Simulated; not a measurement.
## Electronic structure of ClGeH₃O···H₂ in real space

Input file:

```
crystal:
  periodic: [false, false, false]
  atoms:
    - { symbol: Ge, position_ang: [0.486704, 0.250318, -0.196555] }
    - { symbol: H, position_ang: [-0.907092, 0.251959, 2.184724] }
    - { symbol: Cl, position_ang: [1.74443, 0.209999, -1.966815] }
    - { symbol: H, position_ang: [-0.800896, 0.955687, -0.57417] }
    - { symbol: H, position_ang: [0.328534, -1.184642, 0.264612] }
    - { symbol: O, position_ang: [1.361999, 1.209305, 0.997538] }
    - { symbol: H, position_ang: [2.253694, 1.438457, 0.777947] }
    - { symbol: H, position_ang: [-0.336574, 0.657716, 2.31152] }
basis:
  gaussian: { orbitals: def2-SVP }
hamiltonian:
  xc: hf
relax:
  f_tol: 0.03
  max_steps: 50
output:
  orbitals: {}
```

Launched as:

```sh
dft run input.yaml --threads 1 --pin off --max-ram 2048MiB --backend cpu --events-out ev --progress --plain --runs-dir out
```

The fields are those of the run's last geometry, not of the input's.

All numbers below come from RHF/def2-SVP.

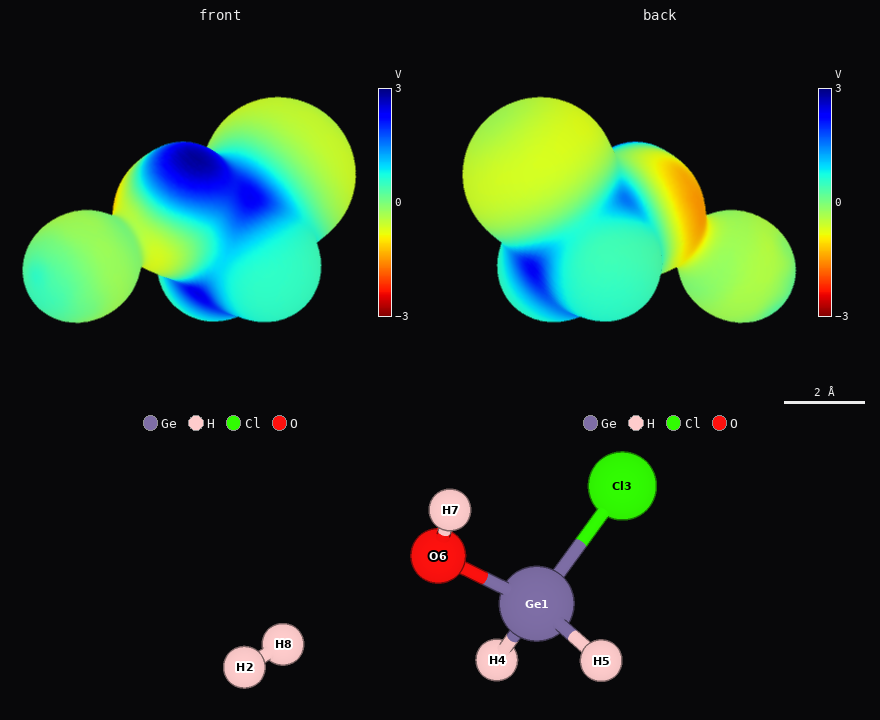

Figure 1. The electrostatic potential painted on the density surface at 0.002 e/bohr³, seen from the front and from behind; the colour scale runs from red (negative) to blue (positive). The bare structure is drawn below in the same view.

Where is the surface potential most negative and most positive?

Answer. The most negative region (about −1.5 V, or −35 kcal/mol for a unit charge) lies over O6, the most positive (about +2.8 V, or +65 kcal/mol for a unit charge) over H7. O6 is a likely acceptor of a hydrogen bond.

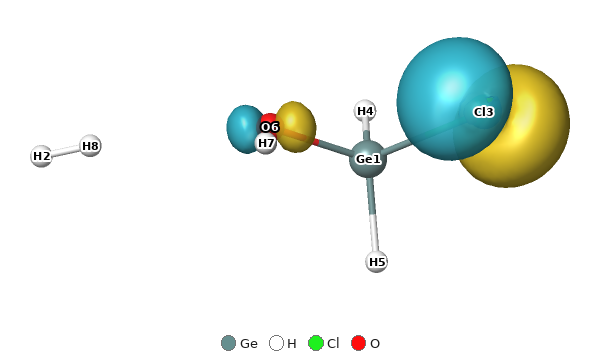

Figure 2. The HOMO−1 at ±0.2 Å⁻³ᐟ² (yellow and cyan are the two phases), seen from one side.

What is the character of this orbital?

Answer. Its weight (Hirshfeld) is mainly on Cl3 (about 85 %) and O6 (about 5 %); largely a lone pair of Cl3. Its energy is −12.42 eV.

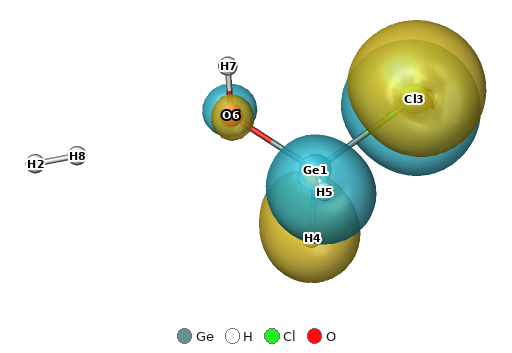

Figure 3. The HOMO at ±0.1 Å⁻³ᐟ² (yellow and cyan are the two phases), seen across its widest extent.

What is the character of this orbital?

Answer. It lies mainly on Cl3 (about 65 %), Ge1 (about 15 %), H5 (about 10 %) and H4 (about 5 %); largely a lone pair of Cl3. Its energy is −12.09 eV.

Time and hardware: the run behind this (8 atoms in its input) needed 76 s of wall time on one thread of Intel Xeon Platinum 8259CL (Skylake/Cascade Lake), with a peak memory of 0.18 GiB. The host was shared, and the program was a development build.
